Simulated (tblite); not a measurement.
## Run report: CH4O2Si, polarizability calculation

System: CH4O2Si.
Method: GFN1-xTB, R-SCC (tblite 0.8.0).

The geometry comes from this level: GFN2-xTB.

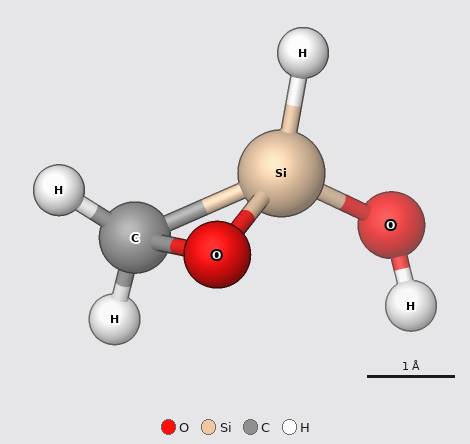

The structure as given in the input (ball-and-stick view, seen at a tilt).

**Results in brief**

```csv
quantity,value
outcome,converged
total energy,−15.600550 hartree
basis functions,29
largest force,1.239 eV/Å
HOMO,−10.85 eV
LUMO,−4.99 eV
dipole moment,1.92 D
hardware,"1 thread of Intel Xeon @ 2.70GHz, 189 GiB of memory available, shared host"
peak memory,0.067 GiB
```

**Input file (calc.py)**
```python
"""GFN1-xTB finite-field polarizability"""
import json
import numpy as np
from tblite.interface import Calculator
from tblite.library import ffi
from tblite.interface import symbols_to_numbers

symbols = list(map(str, np.loadtxt("geom.xyz", skiprows=2, usecols=0, dtype=str, ndmin=1)))
numbers = np.array(symbols_to_numbers(symbols))
positions = np.loadtxt("geom.xyz", skiprows=2, usecols=(1, 2, 3), ndmin=2) / 0.529177210903

def dipole(field):
    calc = Calculator("GFN1-xTB", numbers, positions, charge=0, uhf=0)
    calc.set("verbosity", 0)
    calc.set("accuracy", 0.01)
    calc.add("electric-field", ffi.new("double[3]", list(field)))
    return calc.singlepoint()

F = 0.001  # field step, atomic units
res = dipole([0.0, 0.0, 0.0])
alpha = np.array([(dipole(F * v).get('dipole') - dipole(-F * v).get('dipole')) / (2 * F) for v in np.eye(3)])
print(f"E = {res.get('energy'):.8f} Eh")
print("polarizability tensor (bohr^3)")
for row in alpha:
    print("".join(f"{v:12.4f}" for v in row))
w = np.linalg.eigvalsh((alpha + alpha.T) / 2)
print("principal values", np.round(w, 3), " isotropic %.3f" % w.mean())
out = {k: np.asarray(res.get(k)).tolist() for k in ("energy", "gradient", "charges", "dipole", "orbital-energies", "orbital-occupations")}
out.update(symbols=symbols, positions=(positions * 0.529177210903).tolist(), alpha=alpha.tolist())
json.dump(out, open("results.json", "w"))
```

**File geom.xyz**
```
8

O     -1.528580     1.122560    -0.264580
Si    -0.082150     0.660950     0.287850
C      0.587000    -1.051990     0.177350
O      1.002700     0.018710    -0.763430
H     -1.828120     0.883600    -1.140050
H      0.345640     1.608560     1.275730
H      0.079980    -1.852860    -0.344470
H      1.423530    -1.389530     0.771580
```

Command:
```bash
python calc.py
```

**The program's output**
```
E = -15.60055038 Eh
polarizability tensor (bohr^3)
     25.2723     -4.3237      0.3903
     -4.3237     30.8487      2.6418
      0.3903      2.6418     24.4999
principal values [21.796 25.113 33.712]  isotropic 26.874
```

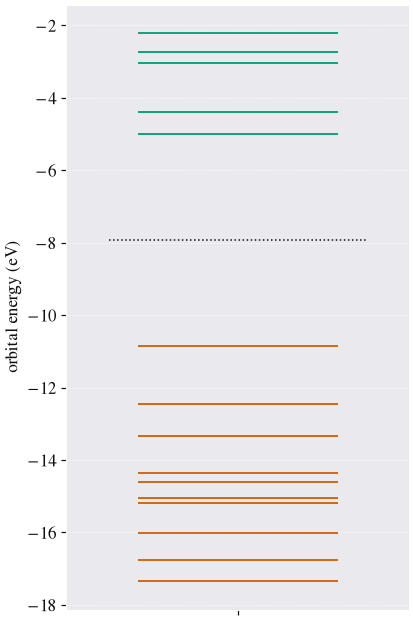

Orbital energies near the frontier; the dotted line parts filled from empty levels, and levels within 0.02 eV of each other stand side by side. Highest filled −10.85 eV, lowest empty −4.99 eV, 5.86 eV apart.

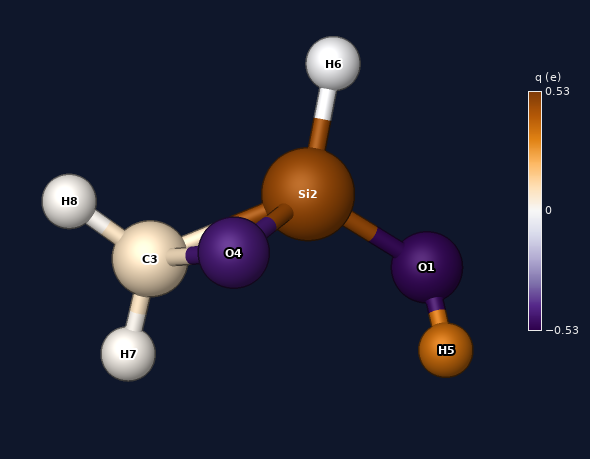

Mulliken charges, as the colour of each atom (ball-and-stick view, seen at a tilt; atoms are numbered from 1 in the order of the input). By element: O −0.50 to −0.46, Si +0.48, C +0.08 and H −0.01 to +0.38 e.

The tblite run behind this (8 atoms in its input) took 0.29 s of wall time on one thread of Intel Xeon at 2.7 GHz. The machine was shared with other jobs.
